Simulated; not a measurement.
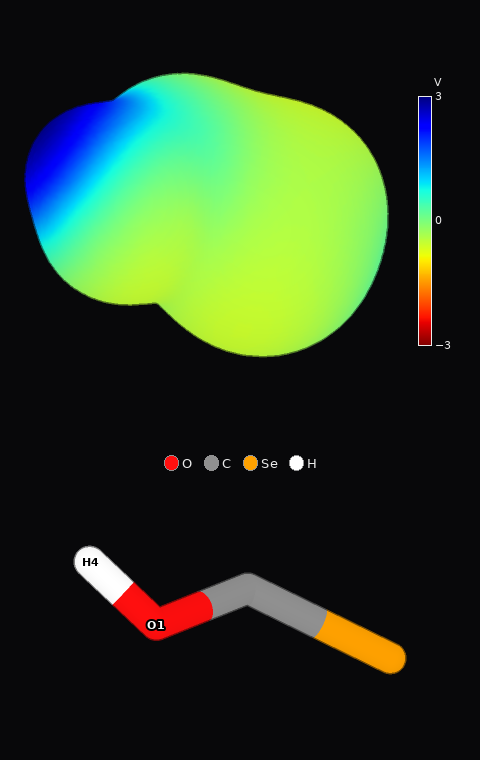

*CHOSe (doublet). The molecular electrostatic potential painted on the density surface at 0.001 e/bohr³, seen at a tilt; the colour scale runs from red (negative) to blue (positive). The bare structure is drawn below in the same view.*

All numbers below come from UKS PBE0/def2-SVPD.

**Describe the electrostatic potential map.**

The most negative region (about −0.7 V, or −16 kcal/mol for a unit charge) lies over C2 and Se3, the most positive (about +2.9 V, or +67 kcal/mol for a unit charge) over H4.

Timing: the PBE0/def2-SVPD relaxation behind this (4 atoms in its input) took 11 s on 2 threads of Intel Xeon at 2.6 GHz (Ice Lake), with a peak memory of 0.27 GiB. The host was shared with other jobs. The program was a development build.
